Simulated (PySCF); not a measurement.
Run report: C2H3BrO, geometry relaxation (part 1 of 2)

System: C2H3BrO (acetyl bromide), SMILES CC(=O)Br.
Method: HF/6-31G*, RHF (PySCF 2.14.0).

The geometry comes from this level: GFN2-xTB symmetrised.

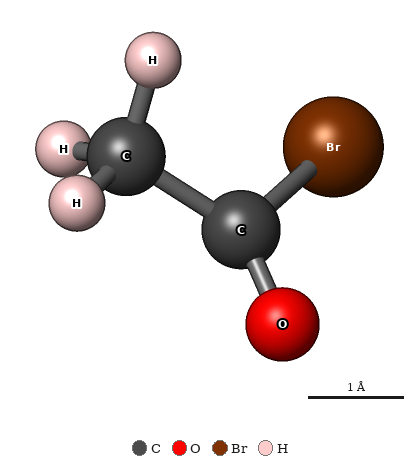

Fig. 1: The starting structure (ball-and-stick view, seen at a tilt). Bond lengths as drawn: Br–C 1.98 Å, C–C 1.48 Å, C–H 1.09 Å and C–O 1.18 Å.

## Input (calc.py)
```python
from pyscf import gto, scf, symm
from pyscf.hessian import thermo
from pyscf.geomopt.geometric_solver import kernel as optimise

molecule = gto.M(
    atom='''
C    0.899281   1.461305   1.290520
C    0.241191   0.147535   1.114020
O   -0.037289  -0.681495   1.902430
Br  -0.204179  -0.173055  -0.792380
H    1.137481   1.617515   2.340880
H    0.241101   2.250146   0.934029
H    1.809531   1.497726   0.690009
''',
    max_memory=1860,
    spin=0,
    charge=0,
    verbose=3,
    basis='6-31g*',
)

mf = scf.RHF(molecule)
mf.conv_tol = 1e-10
converged, mol_eq = optimise(mf, maxsteps=80)
print('converged:', converged)
print(mol_eq.tostring())

mf.reset(mol_eq)
molecule = mol_eq
mf.kernel()
energy = mf.e_tot
print('E(%s) = %.9f' % ('HF', energy))
hess = mf.Hessian().kernel()
modes = thermo.harmonic_analysis(molecule, hess)
thermo.dump_normal_mode(molecule, modes)
symm.geom.TOLERANCE = 1e-3  # for the symmetry number
th = thermo.thermo(mf, modes['freq_au'], 298.15, 101325)
thermo.dump_thermo(molecule, th)
```

Launched with:
```bash
OMP_NUM_THREADS=1 python calc.py
```

## What the program printed
```
#|     Arguments passed to driver run_optimizer():      |#
customengine              <pyscf.geomopt.geometric_solver.PySCFEngine object>
maxiter                   80
----------------------------------------------------------
Custom engine selected.
Bonds will be generated from interatomic distances less than 1.20 times sum of covalent radii
21 internal coordinates being used (instead of 21 Cartesians)
Internal coordinate system (atoms numbered from 1):
Distance 1-2
Distance 1-5
Distance 1-6
Distance 1-7
Distance 2-3
Distance 2-4
Angle 2-1-5
Angle 2-1-6
Angle 2-1-7
Angle 5-1-6
Angle 5-1-7
Angle 6-1-7
Angle 1-2-4
Angle 3-2-4
Out-of-Plane 2-1-3-4
Dihedral 5-1-2-3
Dihedral 5-1-2-4
Dihedral 6-1-2-3
Dihedral 6-1-2-4
Dihedral 7-1-2-3
Dihedral 7-1-2-4
Translation-X 1-7
Translation-Y 1-7
Translation-Z 1-7
Rotation-A 1-7
Rotation-B 1-7
Rotation-C 1-7
<class 'geometric.internal.Distance'> : 6
<class 'geometric.internal.Angle'> : 8
<class 'geometric.internal.OutOfPlane'> : 1
<class 'geometric.internal.Dihedral'> : 6
<class 'geometric.internal.TranslationX'> : 1
<class 'geometric.internal.TranslationY'> : 1
<class 'geometric.internal.TranslationZ'> : 1
<class 'geometric.internal.RotationA'> : 1
<class 'geometric.internal.RotationB'> : 1
<class 'geometric.internal.RotationC'> : 1
> ===== Optimization Info: ====
> Job type: Energy minimization
> Maximum number of optimization cycles: 80
> Initial / maximum trust radius (Angstrom): 0.100 / 0.300
> Convergence Criteria:
> Will converge when all 5 criteria are reached:
>  |Delta-E| < 1.00e-06
>  RMS-Grad  < 3.00e-04
>  Max-Grad  < 4.50e-04
>  RMS-Disp  < 1.20e-03
>  Max-Disp  < 1.80e-03
> === End Optimization Info ===

Geometry optimization cycle 1
Cartesian coordinates (Angstrom)
 Atom        New coordinates             dX        dY        dZ
   C   0.899281   1.461305   1.290520    0.000000  0.000000  0.000000
   C   0.241191   0.147535   1.114020    0.000000  0.000000  0.000000
   O  -0.037289  -0.681495   1.902430    0.000000  0.000000  0.000000
  Br  -0.204179  -0.173055  -0.792380    0.000000  0.000000  0.000000
   H   1.137481   1.617515   2.340880    0.000000  0.000000  0.000000
   H   0.241101   2.250146   0.934029    0.000000 -0.000000  0.000000
   H   1.809531   1.497726   0.690009    0.000000  0.000000 -0.000000

WARN: Mole.unit (angstrom) is changed to Bohr

converged SCF energy = -2724.44668162008
--------------- RHF_Scanner gradients ---------------
         x                y                z
0 C    -0.0102490467    -0.0146939883    -0.0055145443
1 C     0.0155996344     0.0350097289    -0.0086911124
2 O    -0.0098901261    -0.0258878416     0.0170903526
3 Br    -0.0000592907     0.0004846117    -0.0019160780
4 H     0.0014437304     0.0016294414     0.0040106725
5 H    -0.0016553044     0.0027525793    -0.0014573375
6 H     0.0048104031     0.0007054685    -0.0035219529
----------------------------------------------
cycle 1: E = -2724.44668162  dE = -2724.45  norm(grad) = 0.0550384
Step    0 : Gradient = 2.080e-02/3.930e-02 (rms/max) Energy = -2724.4466816201
Hessian Eigenvalues: 2.30000e-02 2.87881e-02 5.00000e-02 ... 3.50098e-01 3.51085e-01 1.17011e+00

Geometry optimization cycle 2
Cartesian coordinates (Angstrom)
 Atom        New coordinates             dX        dY        dZ
   C   0.902681   1.465543   1.294441    0.003400  0.004238  0.003921
   C   0.232939   0.145213   1.065874   -0.008252 -0.002322 -0.048146
   O  -0.003024  -0.614915   1.913859    0.034265  0.066580  0.011429
  Br  -0.235940  -0.230354  -0.818504   -0.031761 -0.057299 -0.026124
   H   1.119243   1.576358   2.348347   -0.018238 -0.041157  0.007467
   H   0.254654   2.264453   0.958296    0.013553  0.014307  0.024267
   H   1.816565   1.513380   0.717195    0.007034  0.015654  0.027186
converged SCF energy = -2724.44685711952
--------------- RHF_Scanner gradients ---------------
         x                y                z
0 C    -0.0018672847    -0.0068171332     0.0091628649
1 C    -0.0027025083    -0.0029618525    -0.0088060742
2 O     0.0059387111     0.0108570838     0.0048212167
3 Br    -0.0015927122    -0.0011984548    -0.0066302650
4 H     0.0012221851     0.0022094136     0.0005938310
5 H    -0.0000293677    -0.0012134724     0.0003040460
6 H    -0.0009690233    -0.0008755845     0.0005543806
----------------------------------------------
cycle 2: E = -2724.44685712  dE = -0.000175499  norm(grad) = 0.0214981
Step    1 : Displace = 4.963e-02/7.575e-02 (rms/max) Trust = 1.000e-01 (=) Grad = 8.126e-03/1.328e-02 (rms/max) E (change) = -2724.4468571195 (-1.755e-04) Quality = 0.106
Hessian Eigenvalues: 2.29997e-02 2.87879e-02 5.00000e-02 ... 3.50768e-01 6.35525e-01 1.13023e+00

Geometry optimization cycle 3
Cartesian coordinates (Angstrom)
 Atom        New coordinates             dX        dY        dZ
   C   0.905440   1.472454   1.289413    0.002760  0.006910 -0.005028
   C   0.234135   0.139824   1.090512    0.001196 -0.005389  0.024638
   O  -0.024715  -0.654520   1.896324   -0.021690 -0.039605 -0.017535
  Br  -0.222370  -0.210794  -0.791037    0.013570  0.019561  0.027467
   H   1.125215   1.591495   2.339563    0.005973  0.015138 -0.008785
   H   0.254373   2.265955   0.947693   -0.000280  0.001503 -0.010603
   H   1.815037   1.515262   0.707041   -0.001528  0.001883 -0.010154
converged SCF energy = -2724.44785038576
--------------- RHF_Scanner gradients ---------------
         x                y                z
0 C     0.0009972408     0.0008785351     0.0006809410
1 C    -0.0017057162    -0.0048908242     0.0039593493
2 O     0.0010211097     0.0038404101    -0.0053370457
3 Br     0.0000603609    -0.0003195833     0.0013984647
4 H    -0.0001769146    -0.0000073466    -0.0015150127
5 H     0.0009059723    -0.0000811108     0.0000999878
6 H    -0.0011020529     0.0005799197     0.0007133155
----------------------------------------------
cycle 3: E = -2724.44785039  dE = -0.000993266  norm(grad) = 0.00981309
Step    2 : Displace = 2.660e-02/4.868e-02 (rms/max) Trust = 2.481e-02 (-) Grad = 3.709e-03/6.654e-03 (rms/max) E (change) = -2724.4478503858 (-9.933e-04) Quality = 0.827
Hessian Eigenvalues: 2.29997e-02 2.87880e-02 5.00000e-02 ... 3.50840e-01 7.51521e-01 1.07175e+00

Geometry optimization cycle 4
Cartesian coordinates (Angstrom)
 Atom        New coordinates             dX        dY        dZ
   C   0.904914   1.471557   1.289008   -0.000526 -0.000897 -0.000405
   C   0.235094   0.141503   1.092231    0.000959  0.001679  0.001719
   O  -0.023750  -0.654186   1.902025    0.000964  0.000334  0.005701
  Br  -0.219935  -0.204213  -0.795012    0.002435  0.006581 -0.003974
   H   1.125306   1.591968   2.341473    0.000091  0.000472  0.001910
   H   0.249705   2.262728   0.945912   -0.004668 -0.003228 -0.001781
   H   1.815782   1.510320   0.703871    0.000745 -0.004942 -0.003170
converged SCF energy = -2724.4478864152
--------------- RHF_Scanner gradients ---------------
         x                y                z
0 C    -0.0004917184    -0.0006203768    -0.0001156391
1 C     0.0007801057     0.0019164123    -0.0007746756
2 O    -0.0005052041    -0.0015128305     0.0014362302
3 Br    -0.0000495986     0.0000183156    -0.0004250107
4 H     0.0000627533     0.0000073824     0.0003727795
5 H    -0.0001942292     0.0001836954    -0.0001560225
6 H     0.0003978912     0.0000074016    -0.0003376618
----------------------------------------------
cycle 4: E = -2724.44788642  dE = -3.60294e-05  norm(grad) = 0.00328977
Step    3 : Displace = 5.082e-03/8.013e-03 (rms/max) Trust = 3.509e-02 (+) Grad = 1.243e-03/2.209e-03 (rms/max) E (change) = -2724.4478864152 (-3.603e-05) Quality = 0.715
Hessian Eigenvalues: 2.29991e-02 2.87883e-02 5.00000e-02 ... 3.58465e-01 7.25623e-01 1.22919e+00

Geometry optimization cycle 5
Cartesian coordinates (Angstrom)
 Atom        New coordinates             dX        dY        dZ
   C   0.905104   1.471905   1.288882    0.000190  0.000348 -0.000126
   C   0.234862   0.141166   1.091144   -0.000232 -0.000338 -0.001087
   O  -0.023314  -0.653177   1.901188    0.000436  0.001009 -0.000837
  Br  -0.220681  -0.205797  -0.794274   -0.000745 -0.001585  0.000737
   H   1.124845   1.591215   2.341069   -0.000461 -0.000752 -0.000404
   H   0.250435   2.263332   0.946605    0.000730  0.000604  0.000693
   H   1.815865   1.511034   0.704895    0.000083  0.000714  0.001024
converged SCF energy = -2724.44789038742
--------------- RHF_Scanner gradients ---------------
         x                y                z
0 C    -0.0000241108    -0.0000509265     0.0000341956
1 C     0.0000222441     0.0000025343     0.0000632328
2 O     0.0000120072     0.0000532699    -0.0000405859
3 Br    -0.0000018431     0.0000007094    -0.0000163044
4 H    -0.0000028008    -0.0000128268    -0.0000005764
5 H     0.0000009812     0.0000023349    -0.0000192154
6 H    -0.0000064778     0.0000049047    -0.0000207463
----------------------------------------------
cycle 5: E = -2724.44789039  dE = -3.97223e-06  norm(grad) = 0.000121603
Step    4 : Displace = 1.249e-03/1.893e-03 (rms/max) Trust = 3.509e-02 (=) Grad = 4.596e-05/6.804e-05 (rms/max) E (change) = -2724.4478903874 (-3.972e-06) Quality = 1.010
Hessian Eigenvalues: 2.29912e-02 2.87939e-02 5.00000e-02 ... 3.58503e-01 7.26145e-01 1.27475e+00

Geometry optimization cycle 6
Cartesian coordinates (Angstrom)
 Atom        New coordinates             dX        dY        dZ
   C   0.905120   1.471944   1.288849    0.000015  0.000039 -0.000033
   C   0.234810   0.141122   1.091088   -0.000052 -0.000043 -0.000055
   O  -0.023298  -0.653266   1.901147    0.000016 -0.000089 -0.000041
  Br  -0.220763  -0.205876  -0.794263   -0.000082 -0.000078  0.000011
   H   1.124832   1.591301   2.341039   -0.000013  0.000086 -0.000030
   H   0.250463   2.263398   0.946651    0.000028  0.000066  0.000047
   H   1.815954   1.511053   0.704997    0.000088  0.000019  0.000102
converged SCF energy = -2724.44789040379
--------------- RHF_Scanner gradients ---------------
         x                y                z
0 C     0.0000021809    -0.0000059622     0.0000095984
1 C    -0.0000041104    -0.0000076871     0.0000190014
2 O     0.0000018441     0.0000102643    -0.0000101387
3 Br    -0.0000005926    -0.0000034962    -0.0000106074
4 H     0.0000018396     0.0000007613    -0.0000037066
5 H     0.0000024969     0.0000002348    -0.0000012727
6 H    -0.0000036585     0.0000058853    -0.0000028743
----------------------------------------------
cycle 6: E = -2724.4478904  dE = -1.63686e-08  norm(grad) = 3.14326e-05
```

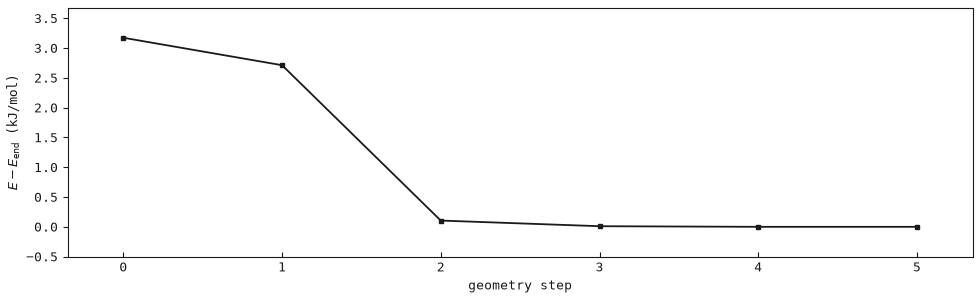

Fig. 2: Progress of the relaxation, step by step (steps are counted from 0).

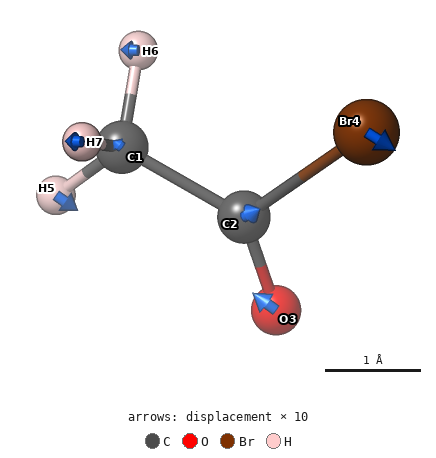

Fig. 3: The starting structure with the displacements as blue arrows, magnified 10 times (ball-and-stick view, seen at a tilt). The two geometries are laid on each other by the best rigid fit. The largest move after the best rigid fit is that of Br4, 0.037 Å. Largest moves by element: Br 0.037 Å, O 0.032 Å, H 0.029 Å, C 0.025 Å. Distances before and after: C1–C2 1.480 → 1.503 Å, C2–O3 1.177 → 1.164 Å, C2–Br4 1.984 → 1.970 Å, C1–H5 1.088 → 1.081 Å. Among the angles that change: C1–C2–O3 130.6° → 127.7°. Over 5 geometry steps the energy falls by 3.17 kJ/mol. The largest force component goes from 1.8 to 0.00098 eV/Å. (Atoms are counted from 1 in the order of the input.)

```
Step    5 : Displace = 9.842e-05/1.358e-04 (rms/max) Trust = 4.963e-02 (+) Grad = 1.188e-05/2.091e-05 (rms/max) E (change) = -2724.4478904038 (-1.637e-08) Quality = 1.109
Hessian Eigenvalues: 2.29912e-02 2.87939e-02 5.00000e-02 ... 3.58503e-01 7.26145e-01 1.27475e+00
Converged! =D

converged: True
C           0.90511960        1.47194401        1.28884862
C           0.23480981        0.14112248        1.09108823
O          -0.02329816       -0.65326612        1.90114664
Br         -0.22076284       -0.20587560       -0.79426344
H           1.12483216        1.59130140        2.34103906
H           0.25046250        2.26339806        0.94665146
H           1.81595393        1.51105277        0.70499743
converged SCF energy = -2724.4478904038
E(HF) = -2724.447890404
Mode                                 0                   1                   2
Irrep
Freq [cm^-1]                      157.5366            319.8558            378.4741
Reduced mass [au]                   1.0458              3.3273             16.3794
Force const [Dyne/A]                0.0153              0.2006              1.3824
```

The PySCF run behind this (7 atoms in its input) took 2.1 min of wall time on one thread of Arm Neoverse V1. The host was shared, so the time is rough.
